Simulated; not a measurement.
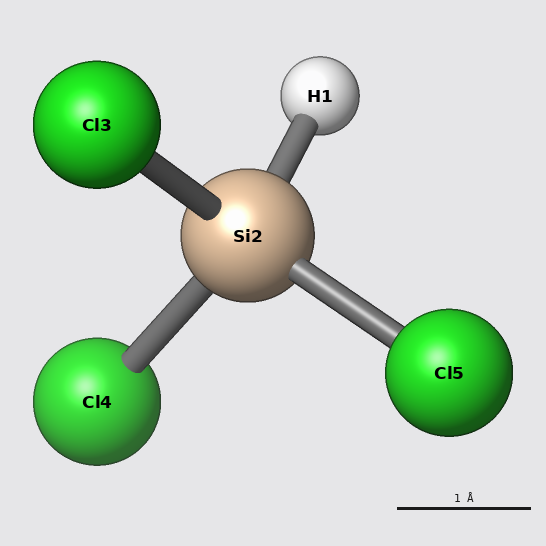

The view is orthographic, and the bar gives the scale. Computed geometry: PBE0-D4/def2-TZVP optimisation.

Give an XYZ file in the frame of the picture: x to the right, y up, z towards the viewer, origin at the mean of the atomic positions.

```xyz
5
Cl3HSi
H    0.59   1.14  -0.93
Si   0.04   0.08  -0.07
Cl  -1.10   0.92   1.39
Cl  -1.10  -1.18  -1.18
Cl   1.57  -0.96   0.78
```

Run time: the PBE0-D4/def2-TZVP relaxation behind this (5 atoms in its input) took 14 s (wall time) on one NVIDIA H100 GPU, with 5 threads of AMD EPYC 7R13. The host and GPU were shared, and the program was a development build.
